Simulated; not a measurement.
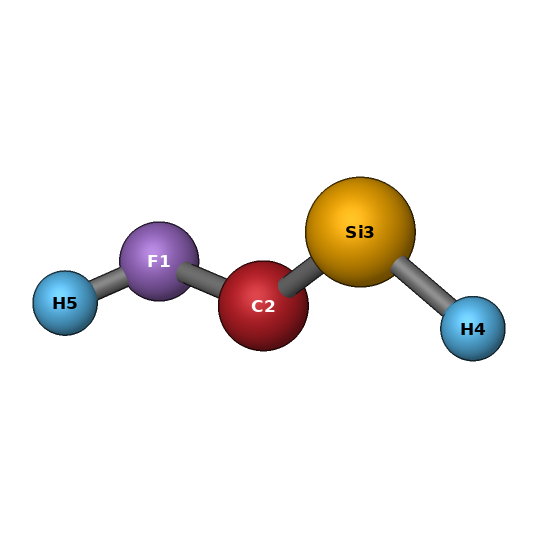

The questions are on Mulliken charges. The species has charge +1 and is a spin singlet. Computed geometry: PBE0-D4/def2-TZVP optimisation. No frequency run is at hand to confirm it as a minimum. Level of theory: RKS PBE0-D4/def2-TZVP.

> Which atom carries the highest charge (most positive or least negative)?

H5 (0.52 e).

> And the lowest?

C2 (−0.07 e).

List the Mulliken charges.

```tsv
atom	value (e)
F1	0.03
C2	−0.07
Si3	0.36
H4	0.17
H5	0.52
```

Mulliken values depend strongly on the basis set and can even reverse the polarity of a bond.

Run time: the PBE0-D4/def2-TZVP run behind this (5 atoms in its input) took 12 s (wall time) on 2 threads of Intel Xeon 6975P-C. The host was shared, and the program was a development build.
